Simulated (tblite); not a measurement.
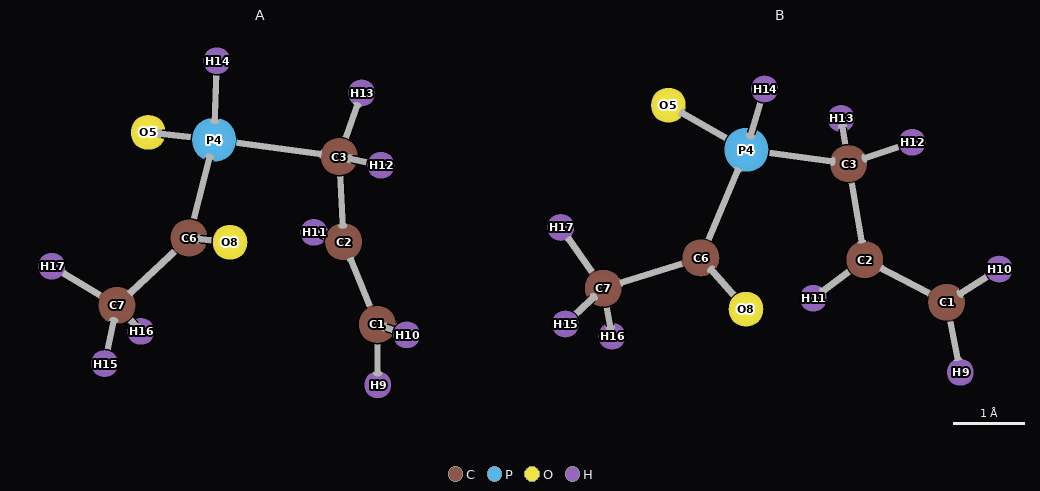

Two geometries of C5H9O2P, drawn at one scale. One is the start of a relaxation, the other its converged end. The picture is a ball-and-stick view, seen at a tilt.

Level of theory: GFN2-xTB geometry optimisation, gas phase (tblite 0.8.0). 

Which geometry has the lower energy?

Structure A is the relaxed one. The energy falls by 0.754 eV in 138 geometry steps. The largest move after the best rigid fit is that of H10, 1.42 Å. By element the largest moves are H 1.42 Å, O 1.06 Å, C 0.77 Å, P 0.42 Å. Some distances before and after: P4–C6 1.786 → 1.874 Å, P4–O5 1.522 → 1.465 Å, C3–P4 1.799 → 1.842 Å, C6–O8 1.233 → 1.200 Å. Bond angles that change, for instance: C3–P4–C6 114.4° → 104.0°, C3–P4–H14 112.0° → 102.9°, C7–C6–O8 118.4° → 127.0°. Groups turn about C3–P4 by about 45°, C6–C7 by about 40°.

The GFN2-xTB geometry optimisation behind this (17 atoms in its input) needed 0.98 s on one thread of Arm Neoverse V1, with a peak memory of 0.18 GiB. The host was shared, so the time is rough.
